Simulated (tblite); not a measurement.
## Frequency calculation of C$_{6}$H$_{9}$BF$_{2}$Si

System: C$_{6}$H$_{9}$BF$_{2}$Si.
Method: GFN2-xTB harmonic vibrations, gas phase (tblite 0.8.0).

It belongs to a series of runs on one base structure; here: BH inserted into a C-C bond.

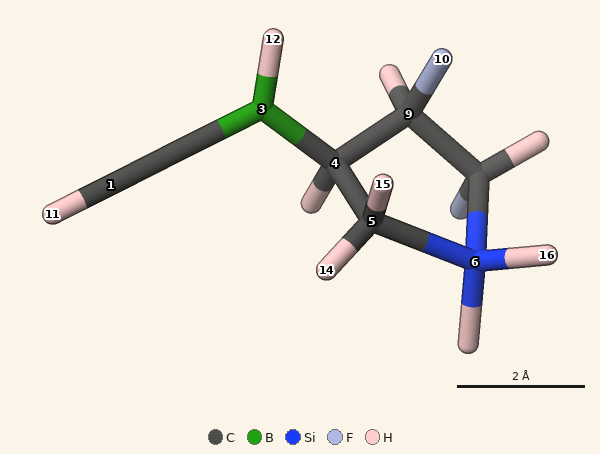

**Figure 1.** The structure (stick view, seen at a tilt; atoms are numbered from 1 in the order of the input).

The input
```
{"job": {"kind": "ir", "xc": "GFN2-xTB", "basis": "xTB"}, "charge": 0, "multiplicity": 1}
C      3.936775    -0.201638    -0.609103
C      2.927898    -0.466173    -0.002528
B      1.663356    -0.806306     0.729108
C      0.284666    -0.384115     0.070001
C      0.099026     1.136465     0.312307
Si    -1.736728     1.471643    -0.078675
C     -2.208453    -0.393912     0.032797
F     -2.447512    -0.912614    -1.232623
C     -0.965746    -1.078025     0.607251
F     -1.029390    -0.950419     1.983365
H      4.819585     0.025853    -1.134402
H      1.706704    -1.324304     1.777325
H      0.278122    -0.553586    -1.012125
H      0.804193     1.702759    -0.292858
H      0.319703     1.365409     1.356575
H     -2.434826     2.256138     0.937305
H     -1.973832     1.924730    -1.447442
H     -3.088149    -0.647985     0.630175
H     -0.965197    -2.154670     0.396414
```

The first line tells a small driver script what to run in tblite; the rest is the geometry in Å.

Hardware: 1 CPU thread, shared host.

Launched with:
```bash
OMP_NUM_THREADS=1 python <driver script> task.json out
```

Log
```
mode    cm-1     km/mol
  1      25.1      0.59
  2      60.4      1.84
  3      75.3      0.65
  4     111.8      0.25
  5     173.4      2.57
  6     190.8      1.31
  7     224.0     12.06
  8     257.6      7.85
  9     265.5      5.90
 10     350.8      8.43
 11     395.9      0.87
 12     442.6      0.26
 13     468.4     47.40
 14     513.0      4.00
 15     538.7     15.45
 16     630.0     10.61
 17     641.4     93.49
 18     659.0     35.13
 19     664.0     60.65
 20     706.4     31.71
 21     717.4    107.16
 22     742.8    175.89
 23     757.6    145.54
 24     816.8    125.63
 25     870.0      4.20
 26     921.6     10.41
 27     975.5     12.34
 28    1001.8     54.85
 29    1014.7      9.62
 30    1035.9     45.16
 31    1080.5     20.17
 32    1092.4      5.45
 33    1134.1     95.77
 34    1162.6      7.19
 35    1179.7     64.75
 36    1250.5      2.92
 37    1263.6     10.79
 38    1278.4      1.53
 39    1290.6     42.54
 40    1309.6     17.52
 41    1468.8      5.07
 42    2190.8     47.09
 43    2294.5    225.58
 44    2299.7    346.66
 45    2650.0     89.62
 46    2920.9     37.79
 47    2936.4     26.55
 48    2947.8     36.58
 49    2975.0     29.57
 50    3012.8     18.80
 51    3360.1      0.13
```

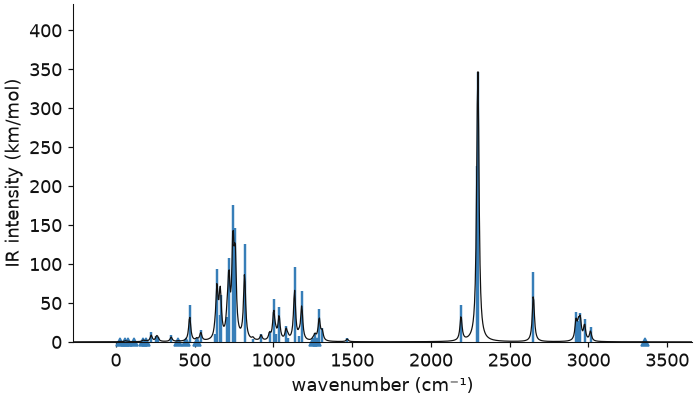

**Figure 2.** Harmonic infrared spectrum, unscaled: sticks (degenerate modes added up, dark ones marked on the axis) with a Lorentzian envelope of 16 cm⁻¹ full width, scaled to the tallest stick. 51 modes from 25 to 3360 cm⁻¹, none imaginary. The strongest line is at 2300 cm⁻¹ (347 km/mol).

Summary

```csv
quantity,value
outcome,converged
total energy,−810.3871 eV
zero-point energy,81.9810 kcal/mol
wall time,1.5 s
peak memory,0.18 GiB
```

Hardware used: one thread of Arm Neoverse N1. The machine was shared with other jobs.
